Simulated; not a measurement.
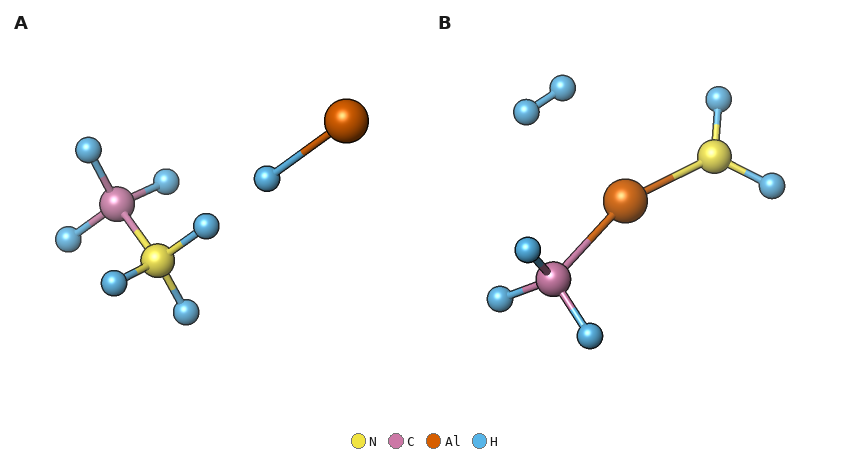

2 stationary structures of one formula. State: charge +1, singlet. Geometries: PBE0-D4/def2-TZVP. Electronic energies: RHF-CCSD(T) (frozen core)/def2-TZVPP, without zero-point energy. No frequency run is at hand to confirm each as a minimum. Each is one conformer, not always the lowest.

Question: Which structure is the most stable?

Answer: B is lowest; A lies 21.9 kcal/mol above it.

Give E(B) − E(A) in kcal/mol at these levels too: PBE-D4/def2-TZVPP; r2SCAN-D4/def2-TZVPP; PBE0-D4/def2-TZVP; PBE0-D4/def2-TZVPP; RHF-CCSD(T) (frozen core)/def2-TZVPP; B3LYP-D4/def2-TZVPP; ωB97M-V/def2-TZVPP.

```json
{"level": "PBE-D4/def2-TZVPP", "E(B) − E(A) (kcal/mol)": "−20.7"}
{"level": "r2SCAN-D4/def2-TZVPP", "E(B) − E(A) (kcal/mol)": "−28.3"}
{"level": "PBE0-D4/def2-TZVP", "E(B) − E(A) (kcal/mol)": "−21.3"}
{"level": "PBE0-D4/def2-TZVPP", "E(B) − E(A) (kcal/mol)": "−21.3"}
{"level": "RHF-CCSD(T) (frozen core)/def2-TZVPP", "E(B) − E(A) (kcal/mol)": "−21.9"}
{"level": "B3LYP-D4/def2-TZVPP", "E(B) − E(A) (kcal/mol)": "−20.9"}
{"level": "ωB97M-V/def2-TZVPP", "E(B) − E(A) (kcal/mol)": "−22.2"}
```

Time and hardware: 14 timed runs behind this (inputs of 10 atoms) needed 1.4 to 33 s of wall time each (median 2.8 s), on 2 threads of Arm Neoverse V2 or Intel Xeon Platinum 8488C. The hosts were shared with other jobs. The program was a development build.
